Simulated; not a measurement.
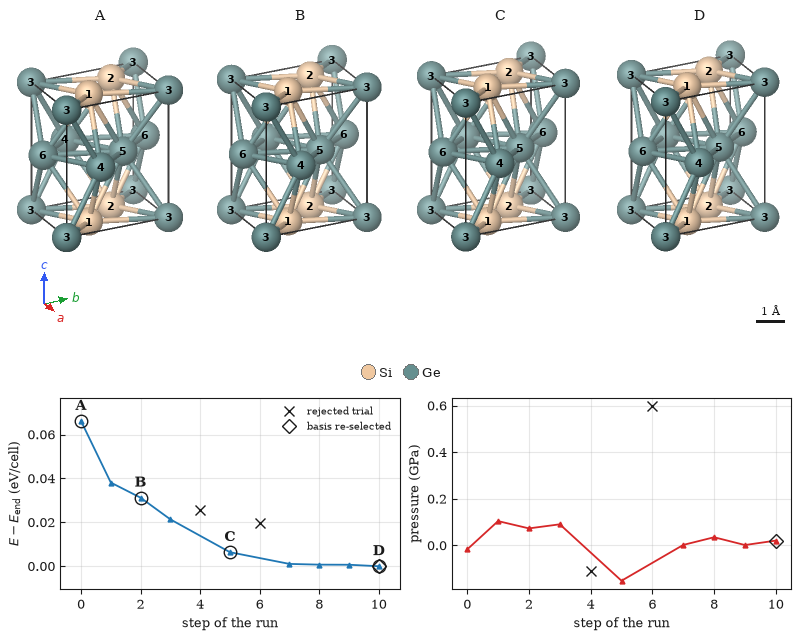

Frames of a relaxation of crystalline SiGe2 (a generated structure, set up in P-62m), marked on the history of the run. A ball-and-stick model of the cell of the calculation, seen slightly off an axis.

Level of theory: DFT PBE, scalar-relativistic, plane waves, PAW.

Input
```yaml
crystal:
  lattice:
    - [5.14174529, 0.0, 0.0]
    - [-2.57087265, 4.45288204, 0.0]
    - [0.0, 0.0, 4.69651917]
  atoms:
    - { symbol: Si, position: [0.66666667, 0.33333333, 0.0] }
    - { symbol: Si, position: [0.33333333, 0.66666667, 0.0] }
    - { symbol: Ge, position: [0.0, 0.0, 0.0] }
    - { symbol: Ge, position: [0.0, 0.33333333, 0.5] }
    - { symbol: Ge, position: [0.66666667, 0.66666667, 0.5] }
    - { symbol: Ge, position: [0.33333333, 0.0, 0.5] }
basis:
  ecutwfc: 420
kpoints:
  mp_grid: { grid: [12, 12, 8] }
hamiltonian:
  xc: pbe
scf:
  occupations: { method: gaussian, width: 0.1 }
output:
  forces: true
  stress: true
  eigenvalues: true
relax:
  adjacent_minimum: "off"
  f_tol: 0.01
  max_steps: 80
  cell: { stress_tol: 0.05 }
```

Command:
```bash
dft run input.yaml --threads 1 --pin off --max-ram 2560MiB --backend cpu --events-out ev --progress --plain --runs-dir out
```

Q: Describe the path.

A: The largest moves relative to the cell, 0.030 Å, are those of Ge4, Ge5 and Ge6. Ge6 goes along +a. Si stays in place. The drawn cell changes as follows: a = b 5.142 → 4.996 Å (−2.8 %), c 4.697 → 4.980 Å (+6.0 %); the volume changes by +0.1 %. Near-neighbour distances that change, for instance: Ge4–Ge5 2.969 → 2.859 Å, Ge3–Ge4 2.907 → 3.012 Å, Si1–Ge3 2.969 → 2.885 Å, Si1–Ge4 2.907 → 2.988 Å. The space group stays P-62m (No. 189). Over 7 accepted moves (10 points after the start) the energy falls by 66.2 meV per cell of the calculation. The largest force component goes from 0.23 to 0.00085 eV/Å. The pressure goes from −0.02 to 0.02 GPa. The line search rejected the trial steps at points 4, 6 of the run, counted from 0. At 1 point the geometry stayed and the basis and grid were re-selected for the new cell (energy shift of 0.7 meV per cell of the calculation at most each time). Energy changes below include the shifts from bases selected anew. From step 0 to 2: Ge atoms move most (0.06 Å), energy −34.9 meV per cell of the calculation. From step 2 to 5: Ge atoms move most (0.02 Å), volume +0.4 %, energy −24.8 meV per cell of the calculation. From step 5 to 10: volume −0.3 %, energy −6.4 meV per cell of the calculation.

```csv
step,"E − E(0), meV/atom","largest force component, eV/Å","pressure, GPa","volume, Å³/atom",note
0,0.00,0.2277,-0.02,17.922,
1,-4.67,0.0273,0.10,17.883,
2,-5.82,0.0419,0.07,17.913,
3,-7.47,0.0491,0.09,17.937,
4,-6.78,0.0284,-0.11,18.016,rejected
5,-9.96,0.0104,-0.15,17.992,
6,-7.76,0.0419,0.60,17.826,rejected
7,-10.85,0.0001,0.00,17.947,
8,-10.91,0.0023,0.04,17.937,
9,-10.92,0.0008,0.00,17.946,
10,-11.03,0.0008,0.02,17.946,"same geometry, new basis"
```

Timing: the PBE cell relaxation behind this (6 atoms in its input) took 7.1 min of wall time on one thread of Arm Neoverse V1, with a peak memory of 0.55 GiB. The host was shared with other jobs. The program was a development build.
